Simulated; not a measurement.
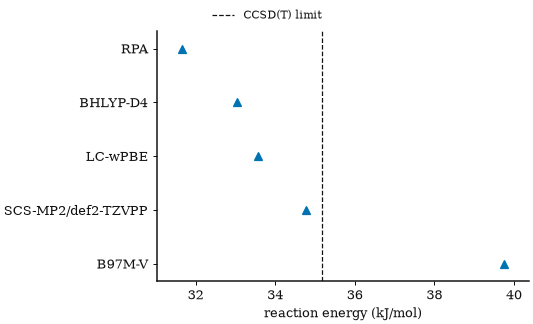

Electronic reaction energy of CH₅F₂NOSn (C[O][Sn]([NH2])([F])[F]) + H₂ ([H][H]) → CH₆FNOSn (C[O][SnH]([NH2])[F]) + HF (F) (SMILES in brackets) at several levels (functionals in def2-TZVPP unless a basis is named), isolated molecules at PBE0-D4 triple-zeta geometries, minima by their frequencies, no zero-point or thermal terms. The line is frozen-core CCSD(T) at the basis limit (MP2 extrapolated from triple and quadruple zeta, plus CCSD(T) less MP2 in a smaller set). RPA holds a correlation term that converges slowly with the basis, so part of the distance to the limit is basis error. No dispersion term is added to LC-wPBE. The distance of SCS-MP2/def2-TZVPP to the limit includes basis error. Core potentials past Kr. The limit lies 5.0 kJ/mol from CCSD(T)/def2-TZVPP, so the line itself is uncertain by a part of that.

What do zero-point energy and temperature add?

Answer. Zero-point change 10.3 kJ/mol; at 298.15 K and 1 bar the CCSD(T) limit plus thermal terms gives an enthalpy of reaction of 42.8 and a free energy of 37.4 kJ/mol (harmonic PBE0-D4 modes, ideal gas).

What range do the values span, the line included?

Answer. From 31.7 kJ/mol (RPA) to 39.7 kJ/mol (B97M-V).

Note: outer-core shells are correlated without core-valence functions, which makes the correlated values less sure; spin-orbit coupling is left out, and with Sn it can shift these values; one conformer of each flexible molecule.
